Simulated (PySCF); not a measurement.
# NMR shielding calculation of C$_{2}$H$_{8}$O$_{3}$Si$_{2}$

System: C$_{2}$H$_{8}$O$_{3}$Si$_{2}$, SMILES [SiH3]O[SiH]1OCCO1.
Method: GIAO PBE0/pcSseg-1 NMR shielding, non-relativistic, IEF-PCM benzene (PySCF 2.14.0).

The geometry comes from this level: PBE0-D3(BJ)/def2-SVP. It belongs to a series of runs on one base structure; here: solvent benzene. Figures and captions count atoms from 1; the log counts them from 0 in places.

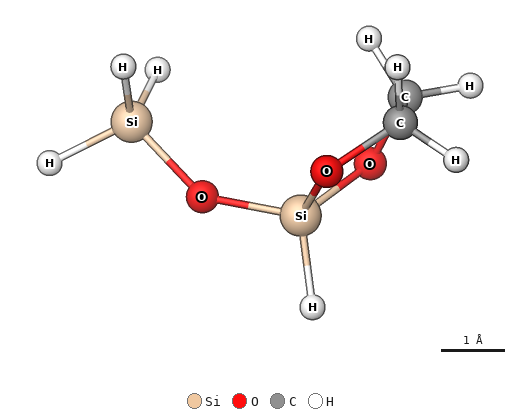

Fig. 1: The structure (ball-and-stick view, seen at a tilt). Bond lengths as drawn: C–C 1.53 Å, C–H 1.10 to 1.11 Å, C–O 1.41 to 1.42 Å, H–Si 1.47 to 1.49 Å and O–Si 1.64 to 1.67 Å.

## The input
```
{"job": {"kind": "nmr", "xc": "PBE0", "basis": "pcSseg-1", "solvent": "benzene", "pop": false}, "charge": 0, "multiplicity": 1}
Si     2.505662    -0.207774    -0.547689
O      1.308727     0.283234    -1.595048
Si    -0.299701     0.532171    -1.764041
O     -1.250492    -0.754380    -1.284748
C     -1.855245    -0.453886    -0.040545
C     -1.980210     1.073623     0.044572
O     -0.869885     1.624383    -0.637204
H      2.272885    -1.624337    -0.138114
H      2.517239     0.659639     0.666924
H      3.810756    -0.097719    -1.255746
H     -0.532878     0.898196    -3.171942
H     -2.836973    -0.948436     0.023597
H     -1.227377    -0.839692     0.784889
H     -2.918250     1.414755    -0.431502
H     -1.985363     1.423158     1.089103
```

The first line tells a small driver script what to run in PySCF; the rest is the geometry in Å.

Launch command:
```bash
OMP_NUM_THREADS=1 python <driver script> task.json out
```

## Output
```
coarse grid: 13640 points
cycle   1  E = -884.9283235582  dE =  9.107e-01  |g| = 1.075e+00  |ddm| = 3.531e+00
cycle   2  E = -884.6548881963  dE =  2.734e-01  |g| = 1.627e+00  |ddm| = 1.815e+00
cycle   3  E = -885.1252431988  dE = -4.704e-01  |g| = 9.396e-02  |ddm| = 1.204e+00
cycle   4  E = -885.1263141361  dE = -1.071e-03  |g| = 6.270e-02  |ddm| = 1.062e-01
cycle   5  E = -885.1269839649  dE = -6.698e-04  |g| = 1.300e-02  |ddm| = 4.437e-02
cycle   6  E = -885.1270117328  dE = -2.777e-05  |g| = 3.050e-03  |ddm| = 1.043e-02
cycle   7  E = -885.1270136614  dE = -1.929e-06  |g| = 5.647e-04  |ddm| = 2.402e-03
final grid: 122872 points
cycle   8  E = -885.1985425373  dE = -1.094e-05  |g| = 1.303e-02  |ddm| = 1.785e-02
cycle   9  E = -885.1985083346  dE =  3.420e-05  |g| = 1.912e-02  |ddm| = 1.781e-02
cycle  10  E = -885.1985720468  dE = -6.371e-05  |g| = 8.093e-04  |ddm| = 1.108e-02
cycle  11  E = -885.1985721805  dE = -1.337e-07  |g| = 1.765e-04  |ddm| = 6.919e-04
cycle  12  E = -885.1985721862  dE = -5.697e-09  |g| = 6.778e-05  |ddm| = 1.411e-04
cycle  13  E = -885.1985721869  dE = -6.730e-10  |g| = 2.357e-05  |ddm| = 5.492e-05
```

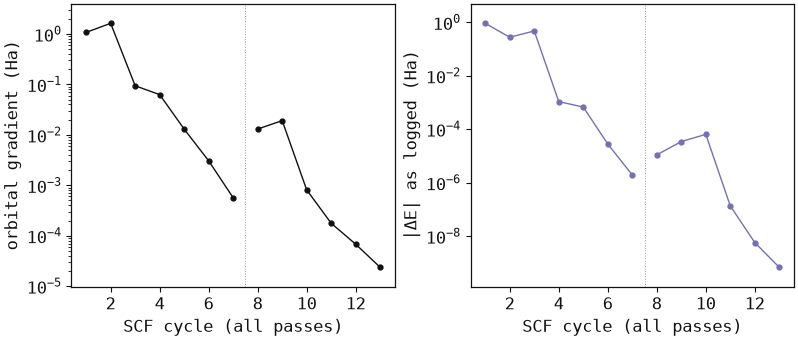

Fig. 2: Convergence of the self-consistent field: orbital gradient and size of the energy change against the SCF cycle. The dotted line marks the change from a coarse to the final integration grid. The first 7 cycles use a coarse grid, the final grid takes over at cycle 8, and the field converges after 13 cycles in all.

```
converged SCF energy = -885.1985721869

GIAO shielding tensors (ppm)
atom      isotropic    diamagn.    paramagn.     s11        s22        s33       span
  0 Si     390.315     878.734    -488.419    348.583    358.329    464.033    115.450
  1 O      279.084     400.451    -121.368    260.473    287.898    288.880     28.407
  2 Si     387.444     881.277    -493.833    374.622    393.170    394.541     19.918
  3 O      276.297     398.273    -121.976    212.180    277.526    339.186    127.007
  4 C      118.459     247.979    -129.519     91.321    106.668    157.389     66.068
  5 C      117.370     244.468    -127.098     85.863    108.038    158.208     72.345
  6 O      278.970     397.442    -118.473    216.737    286.297    333.875    117.138
  7 H       26.149      29.922      -3.772     22.629     24.949     30.870      8.241
  8 H       26.183      30.151      -3.968     22.671     25.061     30.816      8.144
  9 H       26.315      27.495      -1.180     22.938     24.396     31.612      8.675
 10 H       26.752      27.906      -1.154     22.543     24.072     33.640     11.097
 11 H       27.292      28.756      -1.464     23.550     25.259     33.067      9.517
 12 H       27.223      32.901      -5.679     22.879     25.354     33.435     10.556
 13 H       27.296      27.782      -0.486     22.271     25.328     34.289     12.018
 14 H       27.193      29.424      -2.231     23.524     25.261     32.795      9.271
```

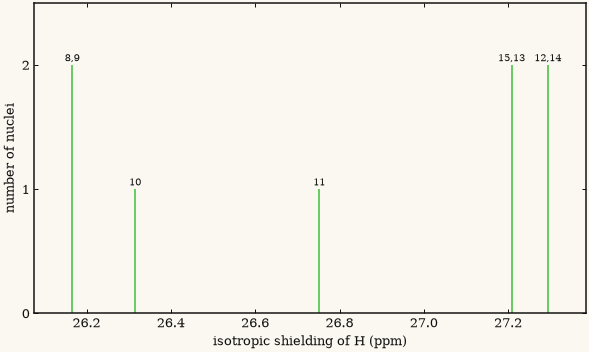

Fig. 3: Isotropic shieldings of the hydrogen nuclei in this fixed geometry, labelled by atom number; shielding grows to the right, so chemical shift grows to the left. The least shielded is H8 (26.1 ppm), the most shielded H14 (27.3 ppm).

## Results in brief

| quantity | value |
| --- | --- |
| outcome | converged |
| total energy | −885.198572 hartree |
| HOMO | −8.02 eV |
| LUMO | 0.35 eV |
| dipole moment | 1.86 D |
| isotropic shielding, Si | 387.4 to 390.3 ppm |
| isotropic shielding, O | 276.3 to 279.1 ppm |
| isotropic shielding, C | 117.4 to 118.5 ppm |
| isotropic shielding, H | 26.1 to 27.3 ppm |
| hardware | 1 CPU thread, shared host |
| wall time | 12 s |
| peak memory | 0.99 GiB |

Hardware used: one thread of AMD EPYC 9B45. The machine was shared with other jobs.
